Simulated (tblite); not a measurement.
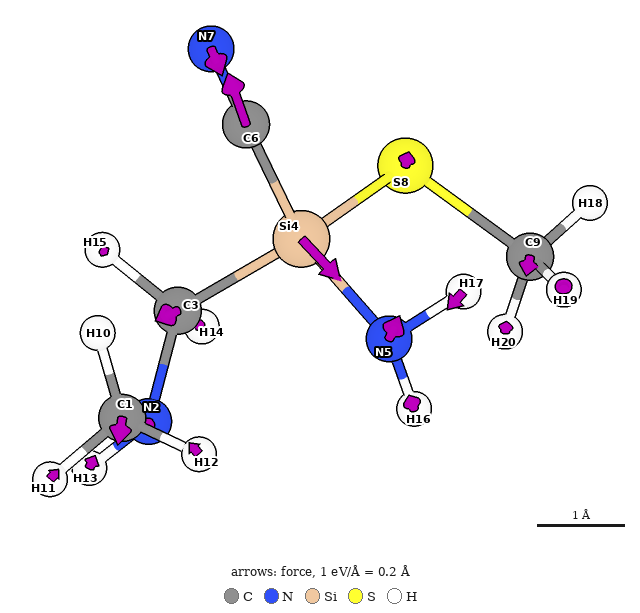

Starting geometry of C$_{4}$H$_{11}$N$_{3}$SSi with the computed forces as purple arrows. Style: ball-and-stick. Shown at a tilt.

The calculation used GFN2-xTB geometry optimisation, gas phase in tblite. 

What follows when this structure is relaxed?

It isn't relaxed: the largest force vector, on C6, is 4.02 eV/Å. The final displacements have little in common with the starting forces (cosine between the two patterns 0.13). Over 176 geometry steps the energy falls by 87.2 kJ/mol. The largest move after the best rigid fit is that of H12, 1.46 Å. Largest moves by element: H 1.46 Å, S 0.71 Å, C 0.52 Å, N 0.51 Å, Si 0.36 Å. Near-neighbour distances that change, for instance: Si4–N5 1.810 → 1.715 Å, Si4–C6 1.795 → 1.875 Å, C3–Si4 1.843 → 1.907 Å, N5–H17 1.057 → 1.008 Å. Among the angles between lasting bonds that change: Si4–N5–H17 104.9° → 121.5°, Si4–S8–C9 110.8° → 99.9°, C3–Si4–S8 107.5° → 115.5°. Among other motions, groups turn about C1–N2 by about 40°, Si4–S8 by about 40°, C3–Si4 by about 25°.

The GFN2-xTB geometry optimisation behind this (20 atoms in its input) took 3 s on one thread of Arm Neoverse N1, with a peak memory of 0.18 GiB. The host was shared, so the time is rough.
